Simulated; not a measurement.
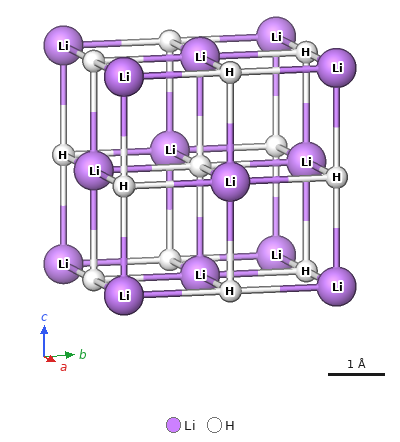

*The structure as given in the input (ball-and-stick view of the cell 4 times as large as that of the calculation, set on its symmetry axes, seen slightly off an axis). An atom can appear more than once, as a periodic image.*

Near neighbours in the periodic cell (some may lie outside the picture): Li has 6 H at 2.00 Å; H has 6 Li at 2.00 Å.

## LiH: single-point calculation

System: LiH (Fm-3m, 2 atoms in the cell).
Method: DFT, PBEsol, plane waves, PAW, no spin polarisation.

The structure was built on a prototype by a generator. The geometry comes from this level: r2SCAN. It belongs to a series of runs on one base structure; here: scf.mixing.beta = 1.0.

**Input file**
```yaml
crystal:
  lattice:
    - [0.0, 2.0029948411, 2.0029948411]
    - [2.0029948411, 0.0, 2.0029948411]
    - [2.0029948411, 2.0029948411, 0.0]
  atoms:
    - { symbol: Li, position: [0.0, 0.0, 0.0] }
    - { symbol: H, position: [0.5, 0.5, 0.5] }
kpoints:
  mp_grid: { grid: [8, 8, 8] }
hamiltonian:
  xc: pbesol
scf:
  occupations: { method: fixed }
  n_extra_bands: 4
  mixing: { beta: 1.0 }
  max_iter: 89
output:
  forces: true
  stress: true
  eigenvalues: true
```

Launch command:
```bash
dft run input.yaml --threads 4 --pin off --max-ram 3686MiB --backend cpu --events-out ev --progress --plain --runs-dir out
```

**What the program printed**
```
scf.n_extra_bands = 4 over 2 filled bands (N_el = 4.0): the run solves 6 bands
Engine: dft, aarch64-unknown-linux-gnu
Pseudopotentials: kind: paw
Pseudopotential: Li, paw, valence charge 3, recommended cutoff 420 eV (normal), Li.paw
Pseudopotential: H, paw, valence charge 1, recommended cutoff 420 eV (normal), H.paw
Functional definition: PBEsol
  exchange = pbesol_x
  correlation = pbesol_c
Crystal: 2 atoms, lattice volume = 16.072 Å³
Basis set: ecut = 420 eV, 331 PW (Γ), exchange–correlation on 40×40×40 points (8 copies of the dense FFT grid, shifted against one another)
Bands: 6, of which v1, the nominal top of the filled ones, is band 2 counted from 1 (1 counted from 0)
Symmetry: 48 space group operations
Space group: Fm-3m (ITA 225), of the structure as read, at distance tolerance 2.5e-5 Å
k-points: 29 of 512
Non-local potential: Li, projectors of the file, l = 0: 3, l = 1: 2, l = 2: 1
Non-local potential: H, projectors of the file, l = 0: 2, l = 1: 1
PAW form: soft (Blöchl's): semilocal exchange-correlation on the pseudo side does not see the compensation charge
PAW one-centre angular grid: Li, 110 points (default); XC on 64 Gauss nodes
PAW one-centre angular grid: H, 110 points (default); XC on 64 Gauss nodes
Initial density: superposition of atomic densities (neutral atoms: chi_scale 0, normalization atom), corrected by the library's trained network
Initial wavefunctions: pseudopotential atomic-orbital guess
Functional: x = pbesol(κ = 0.804, μ = 0.12345679012345678), c = pbesol(β = 0.046)
SCF iter   1: F=—  HF=-219.505270 eV  |F-HF|=—  |Δ(HF+E_count)|=         —  Δρ=7.58e-3  dr2=6.24e-3  ethr=1.77e-3  ⟨swp⟩=3.5  Hψ=1193  notcnv=0  defer=47
preconditioner: auto → none  [insulator: Δε(μ)=2.659 eV  Ē_g=14.004 eV  n_scr=0 (ndim 8)  ℏωp=13.1 eV  f_vac=0.000  ε∞_Penn≈1.9]
SCF iter   2: F=—  HF=-219.502557 eV  |F-HF|=—  |Δ(HF+E_count)|=   2.71e-3  Δρ=2.18e-3  dr2=5.69e-4  ethr=1.56e-4  ⟨swp⟩=1.9  Hψ=445  notcnv=0  defer=47
SCF iter   3: F=—  HF=-219.502349 eV  |F-HF|=—  |Δ(HF+E_count)|=   2.08e-4  Δρ=1.03e-4  dr2=1.41e-6  ethr=1.42e-5  ⟨swp⟩=2.3  Hψ=224  notcnv=0  defer=40
SCF iter   4: F=—  HF=-219.502347 eV  |F-HF|=—  |Δ(HF+E_count)|=   2.03e-6  Δρ=8.51e-6  dr2=7.96e-9  ethr=3.53e-8  ⟨swp⟩=1.7  Hψ=195  notcnv=0
iter 5 did not close the SCF: its close was put off for the readings that it lacked (scf_convergence_deferred on its scf_iter line)
SCF iter   5: F=-219.502347 eV  HF=-219.502347 eV  |F-HF|=9.65e-11  |Δ(HF+E_count)|=   3.87e-9  Δρ=1.24e-6  dr2=1.97e-10  ethr=1.99e-10  ⟨swp⟩=2.0  Hψ=207  notcnv=0
SCF iter   6: F=-219.502347 eV  HF=-219.502347 eV  |F-HF|=5.68e-13  |Δ(HF+E_count)|=  7.40e-11  Δρ=9.33e-8  dr2=1.21e-12  ethr=4.92e-12  ⟨swp⟩=2.0  Hψ=796  notcnv=0
SCF 1 converged in 6 iterations: F = -219.502347 eV  dr2 = 1.21e-12
  greatest PAW one-centre occupation: 1.000 electrons in one spin orbital (limit 2), on the Li atom at site 0 (counted from 0), in its partial waves of l = 0
SCF converged after 6 iterations
Free energy (F): -219.502347 eV
Harris-Foulkes:  -219.502347 eV  (|F-HF|=5.68e-13)
Internal energy: -219.502347 eV  (E = F + TS)
E sigma→0 (E₀):  -219.502347 eV
Fermi energy:    0.809504 eV
--- Per-component energies (eV) ---
  E_band       = -88.935014
  E_kinetic    = 35.614936
  E_local      = -123.966466  (includes V_loc(G=0)·N_el)
  E_nonlocal   = -31.735883
  E_hartree    = 34.591678
  E_xc         = -19.779309
  E_vxc        = -25.726568  (∫ρ·V_xc dr)
  E_paw        = -20.072861  (= ΣΔE_a)
  E_vpaw       = -12.303270  (= ΣTr[D̂ρ^β])
  E_aug_tail   = -0.001118  (compensation charges beyond the density's cutoff)
  E_ewald      = -94.153324
  E_smearing   = -0.000000  (= −TS)
  E_closure    = -0.000000  (closes the sum)
  Σ components = -219.502347   (vs F -219.502347, Δ=0.00e0)
--- Forces (eV/Å), atoms counted from 1 ---
  atom   1  Li    -0.00000000    -0.00000000     0.00000000
  atom   2  H      0.00000000    -0.00000000    -0.00000000
  max |Σ_I F_I| component: 1.13e-30 eV/Å
--- Stress (GPa, compression-positive) ---
       -0.696856      -0.000000       0.000000
       -0.000000      -0.696856       0.000000
        0.000000      -0.000000      -0.696856
  P = ⅓ Tr σ = -0.6969 GPa (-6.969 kbar)
--- Band table (eV; the first three rows and the last of 29) ---
  k-point 0: bands = ["-42.9084", "-4.7461", "16.9294", "18.5906", "18.5906", "18.5906"]
  k-point 1: bands = ["-42.9011", "-4.4695", "14.5853", "17.2936", "18.0158", "18.0158"]
  k-point 2: bands = ["-42.8835", "-3.6744", "10.3640", "15.8066", "17.3010", "17.3010"]
  k-point 28: bands = ["-42.8431", "0.5707", "5.8475", "5.8475", "12.4294", "18.3648"]
```

**Summary**

| quantity | value |
| --- | --- |
| outcome | converged |
| space group (tolerance 0.01 Å) | Fm-3m (225) |
| electrons treated | 4 |
| free energy | −219.5023 eV |
| Fermi energy | 0.810 eV |
| gap on the k-point mesh | 2.74 eV |
| pressure | −0.70 GPa |
| largest force (length of the vector) | under 0.001 eV/Å |
| hardware | 4 threads of Arm Neoverse V1, 112 GiB of memory available, shared host |
| peak memory | 0.23 GiB |

**Remarks**

Settings chosen away from the usual ones: scf.mixing.beta = 1.0.

Run time: the run behind this (2 atoms in its input) took 0.3 s of wall time on 4 threads of Arm Neoverse V1. The machine was shared with other jobs. The program was a development build.
